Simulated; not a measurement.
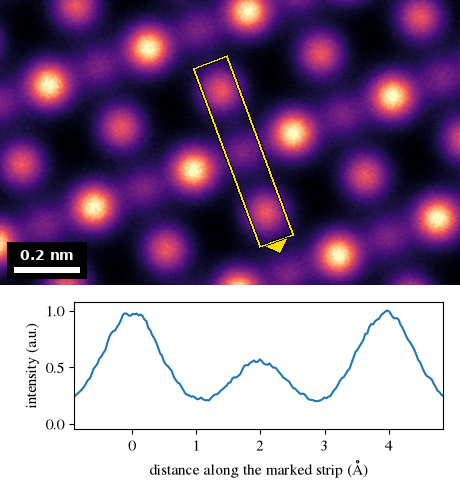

Integrated-DPC-like image of CmCl3 (Pm-3m, No. 221) along [211]. Simulated as the projected potential of neutral atoms (B = 0.5 Å²) blurred by a 0.87 Å probe, the thin-sample limit of integrated differential phase contrast. Shot noise was added. Model: coordinates from a relaxation in a fixed cell with DFT PBE, scalar-relativistic, plane waves, PAW; the starting structure was generated, so it need not be a known form of this composition.

```yaml
crystal:
  lattice:
    - [5.59730, 0.00000, 0.00000]
    - [0.00000, 5.59730, 0.00000]
    - [0.00000, 0.00000, 5.59730]
  atoms:
    - { symbol: Cm, position: [0.00000, 0.00000, 0.00000] }
    - { symbol: Cl, position: [0.50000, 0.00000, 0.00000] }
    - { symbol: Cl, position: [0.00000, 0.00000, 0.50000] }
    - { symbol: Cl, position: [0.00000, 0.50000, 0.00000] }
```

The curve is the intensity along the marked strip, in the direction of its arrowhead, with zero distance at the first column. Brightness is counted from the darkest point of the image.

> Assign the peaks of the line profile.

| position (Å) | atoms per repeat along the beam | height (% of the highest) |
| --- | --- | --- |
| 0.0 | 2 Cl | 100 |
| 2.0 | 1 Cl | 55 |
| 4.0 | 2 Cl | 100 |
